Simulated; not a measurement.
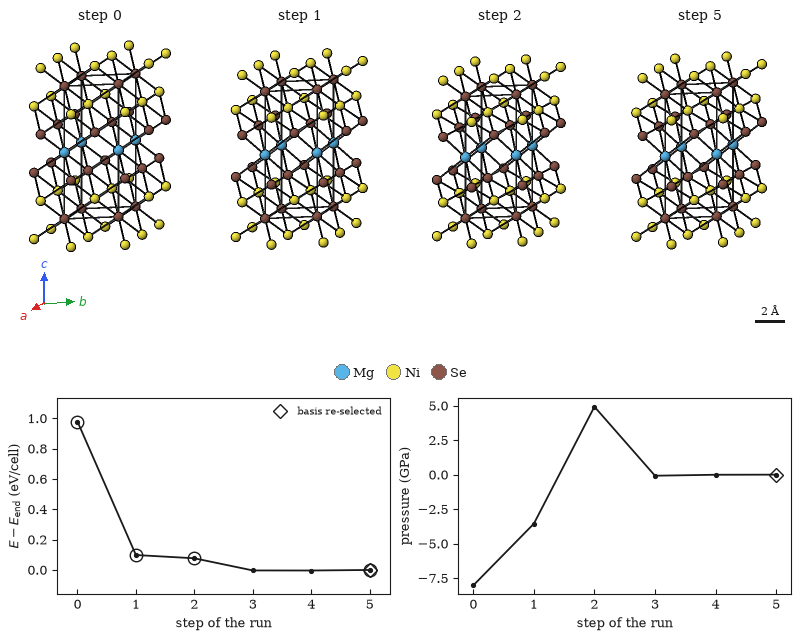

Frames of a relaxation of solid MgNi₂Se₃ (a generated structure, set up in P-3m1) (coarse preliminary run), marked on the history of the run. Style: ball-and-stick. Shown: the cell of the calculation, slightly off an axis.

All numbers below come from DFT PBE, scalar-relativistic, plane waves, PAW. Settings: plane-wave cutoff 420 eV; k-point mesh 6 × 6 × 2; occupations gaussian; smearing width 0.1 eV; collinear spin; cell and atoms relaxed; force threshold 0.04 eV/Å; at most 70 steps.

Q: Describe the path.

A: After 4 accepted moves (5 points after the start) the energy has fallen by 0.979 eV per cell of the calculation. Largest force component: 1.1 eV/Å at the start, 0.0033 eV/Å at the end. The pressure goes from −8.02 to 0.01 GPa. At 1 point the geometry stayed and the basis and grid were re-selected for the new cell (energy shift of 3.5 meV per cell of the calculation at most each time). The largest moves relative to the cell, 0.26 Å, are those of Se atoms. By element the largest moves are Se 0.26 Å, Ni 0.04 Å. Mg stays in place. The volume changes by −15.2 %, with a = b 3.859 → 3.677 Å (−4.7 %), c 9.451 → 8.828 Å (−6.6 %). Some distances before and after: Ni–Se 2.728 → 2.461 Å, Ni–Se 2.728 → 2.563 Å, Mg–Se 2.728 → 2.740 Å. Bond angles that change, for instance: Mg–Se–Ni 180.0° → 171.2°, Se–Ni–Se 90.0° → 96.7°, Ni–Se–Ni 90.0° → 96.7°. The space group stays P-3m1 (No. 164). The program noted that the starting moments weren't kept. The run may lie on a higher electronic state than the lowest, so the end point isn't shown to be the ground-state structure. The run took 4.4 min on 1 thread of Intel(R) Xeon(R) Processor @ 2.50GHz (Skylake/Cascade Lake), with other jobs on the host, peak memory 0.55 GiB. From step 0 to 1: Se atoms move most (0.19 Å), volume −11.3 %, energy −0.880 eV per cell of the calculation. From step 1 to 2: Se atoms move most (0.11 Å), volume −8.7 %, energy −21.5 meV per cell of the calculation. From step 2 to 5: Se atoms move most (0.04 Å), volume +4.8 %, energy −77.1 meV per cell of the calculation.
